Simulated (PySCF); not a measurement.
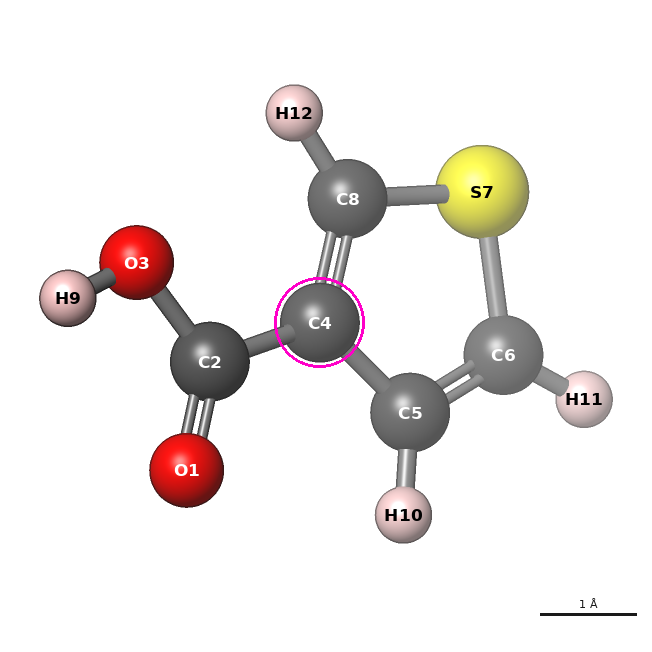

Orthographic view. Depth is shown by fading: the farther an atom, the more it takes the colour of the background. Computed geometry: PBE0-D3(BJ)/def2-SVP optimisation. No frequency run is at hand to confirm it as a minimum.

Name the neighbours of the circled atom.

Answer. The circled atom is C4; it is bonded to C2, C5, C8.

Which atom is nearest the viewer?

Answer. H9, 1.8 Å in front of the mean position.

What is the shortest path along bonds from the circled atom to H11?

Answer. C4–C5–C6–H11, 3 bonds; through space the two are 3.37 Å apart.

Which two atoms are farthest apart in space?

Answer. H9 and H11, 6.52 Å.

Timing: the PBE0-D3(BJ)/def2-SVP geometry optimisation behind this (12 atoms in its input) took 63 s of wall time on one thread (processor not recorded).
